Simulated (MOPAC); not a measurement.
# BH2SCl (SMILES SBCl) at PM7

What is the vertical ionisation energy of BH2SCl at PM7? 

Program for the calculation: MOPAC 23.2.5.

3 further runs of the same task are left out: 3 set aside as unsound or not needed.

## 1. The system as given

The species is BH2SCl (5 atoms), meant as a singlet with charge 0. As SMILES, `SBCl`. The shape was relaxed beforehand at PM7. This is one conformer, not always the lowest.

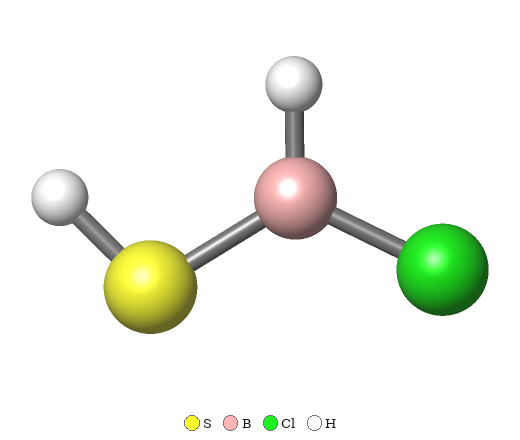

Viewed from a chosen angle; sulfur yellow, boron pink, chlorine green, hydrogen white.

## 2. Vibrational wavenumbers at PM7

Contents of input.mop:

```
THERMO(200,600,200) FORCE PM7 THREADS=1 AUX(PRECISION=6)
BClH2S

S -1.304542 1 0.031367 1 -0.342694 1
B 0.393318 1 -0.245429 1 0.179231 1
Cl 0.917710 1 -1.731356 1 0.883031 1
H -1.293282 1 1.283640 1 -0.826343 1
H 1.217718 1 0.608108 1 0.049314 1
```

Launch:

```sh
$ mopac input.mop
```

input.out:

```text
MOPAC v23.2.5
PM7 CALCULATION RESULTS
[...]
           Empirical Formula: H2 S B Cl  =     5 atoms
      MOLECULAR POINT GROUP   :   Cs
[...]
 DIPOLE           X         Y         Z       TOTAL
 POINT-CHG.    -0.350    -2.383     0.001     2.408
 HYBRID        -0.206    -0.021    -0.000     0.207
 SUM           -0.557    -2.404     0.001     2.467
          GRADIENT NORM =   0.03488
[...]
          ZERO POINT ENERGY      13.717 KCAL/MOL
[...]
 FREQUENCY           226.78         S 1 -- B 2         +42.8% (200.2%)      9.0%
[...]
 FREQUENCY           346.10         S 1 -- H 4         +68.9% ( 94.6%)      0.0%
[...]
 FREQUENCY           879.05         B 2 -- H 5         +53.2% ( 85.4%)     10.5%
[...]
 FREQUENCY           976.68         B 2 -- H 5         +46.7% ( 91.0%)      0.1%
[...]
 FREQUENCY          2520.20         S 1 -- H 4         +99.8% ( 99.9%)    100.0%
[...]
 FREQUENCY          2578.23         B 2 -- H 5         +98.1% ( 99.9%)    100.0%
[...]
   TEMP. (K)   PARTITION FUNCTION   H.O.F.    ENTHALPY  HEAT CAPACITY ENTROPY
                                   KCAL/MOL   CAL/MOLE    CAL/K/MOL  CAL/K/MOL
 298.00  VIB.     0.2123D+01                   840.9831     6.8764     4.3181
         ROT.     0.4377D+05                   888.2803     2.9808    24.2174
         INT.     0.9292D+05                  1729.2634     9.8572    28.5355
         TRA.     0.6962D+27                  1480.4672     4.9680    39.0632
         TOT.                      -33.691    3209.7306    14.8252    67.5987
 200.00  VIB.     0.1391D+01                   298.0624     4.1146     2.1457
         ROT.     0.2406D+05                   596.1613     2.9808    23.0287
[...]
           FORCE CONSTANT IN CARTESIAN COORDINATES (Millidynes/A)
    ATOM   CHEMICAL       X               Y               Z
   NUMBER   SYMBOL  FORCE CONSTANT  FORCE CONSTANT  FORCE CONSTANT
      1       S        3.432788        3.924436        0.162002
      2       B        4.532766        5.088133        0.830796
      3      Cl        1.280573        2.697335        0.087800
      4       H        0.557625        3.435939        0.071401
      5       H        1.292654        2.847069        0.168816
[...]
 * JOB ENDED NORMALLY *
[...]
```

Wall time 0.18 s (1 thread of Arm Neoverse N1, shared host).

## 3. The doublet cation: the energy at PM7

Contents of mol.mop:

```
PM7 CHARGE=1 1SCF DISP AUX(PRECISION=6) T=10M THREADS=1
BClH2S energy

S -1.304542 1 0.031367 1 -0.342694 1
B 0.393318 1 -0.245429 1 0.179231 1
Cl 0.917710 1 -1.731356 1 0.883031 1
H -1.293282 1 1.283640 1 -0.826343 1
H 1.217718 1 0.608108 1 0.049314 1
```

Launch:

```sh
$ mopac mol.mop
```

mol.out:

```text
MOPAC v23.2.5
PM7 CALCULATION RESULTS
[...]
           Empirical Formula: H2 S B Cl  =     5 atoms
      MOLECULAR POINT GROUP   :   Cs
[...]
     SCF FIELD WAS ACHIEVED
[...]
                              SUM =        189.80244 KCAL/MOL = FINAL HEAT OF FORMATION
          TOTAL ENERGY            =       -518.68629 EV
          ELECTRONIC ENERGY       =      -1109.41478 EV
          CORE-CORE REPULSION     =        590.72848 EV
          COSMO AREA              =        102.45 SQUARE ANGSTROMS
          COSMO VOLUME            =         87.45 CUBIC ANGSTROMS
          IONIZATION POTENTIAL    =         15.681928 EV
          ALPHA SOMO LUMO (EV)    =        -15.764 -7.631
          BETA  SOMO LUMO (EV)    =        -15.682 -9.482
          NO. OF ALPHA ELECTRONS  =          9
          NO. OF BETA  ELECTRONS  =          8
          MOLECULAR WEIGHT        =         80.3388         POINT GROUP:  Cs
[...]
                             CARTESIAN COORDINATES
   1    S       -1.304542000     0.031367000    -0.342694000
   2    B        0.393318000    -0.245429000     0.179231000
   3   Cl        0.917710000    -1.731356000     0.883031000
   4    H       -1.293282000     1.283640000    -0.826343000
   5    H        1.217718000     0.608108000     0.049314000
           Empirical Formula: H2 S B Cl  =     5 atoms
      MOLECULAR POINT GROUP   :   Cs
[...]
              NET ATOMIC CHARGES AND DIPOLE CONTRIBUTIONS
  ATOM NO.   TYPE          CHARGE      No. of ELECS.   s-Pop       p-Pop       d-Pop
    1          S           0.547837        5.4522     1.84643     3.43777     0.16797
    2          B           0.212150        2.7879     0.72587     2.06198
    3         Cl           0.026548        6.9735     1.98995     4.98132     0.00219
    4          H           0.147529        0.8525     0.85247
    5          H           0.065937        0.9341     0.93406
 DIPOLE           X         Y         Z       TOTAL
 POINT-CHG.    -3.140     4.368    -2.460     5.916
 HYBRID        -0.210     0.169    -0.117     0.294
 SUM           -3.350     4.537    -2.577     6.201
[...]
                    (S**2)  =    0.787817
[...]
 * JOB ENDED NORMALLY *
[...]
```

Run time: 0.04 s. Hardware: 1 thread of Arm Neoverse N1, shared host.

## 4. Summary of results

At PM7:

| quantity | value |
| --- | --- |
| run 2, PM7: heat of formation | -33.7 kcal/mol |
| run 2, PM7: lowest harmonic wavenumber | 227 cm⁻¹ |
| run 2, PM7: highest harmonic wavenumber | 2578 cm⁻¹ |
| run 2, PM7: zero-point energy | 57.4 kJ/mol |
| doublet cation: total energy | -19.06137 Eh |
| doublet cation: HOMO energy (over α and β) | -15.68 eV |
| doublet cation: LUMO energy (over α and β) | -9.48 eV |
| doublet cation: dispersion energy | -0.59 kJ/mol |
| doublet cation: heat of formation | 189.8 kcal/mol |
| doublet cation: ⟨S²⟩ | 0.788 |
| vertical ionisation energy (to the doublet cation) | 9.692 eV |

In words: Removing an electron at fixed nuclei costs 9.69 eV (935 kJ/mol). All 9 modes (run 2, PM7) are real, so the shape is a minimum at this level.
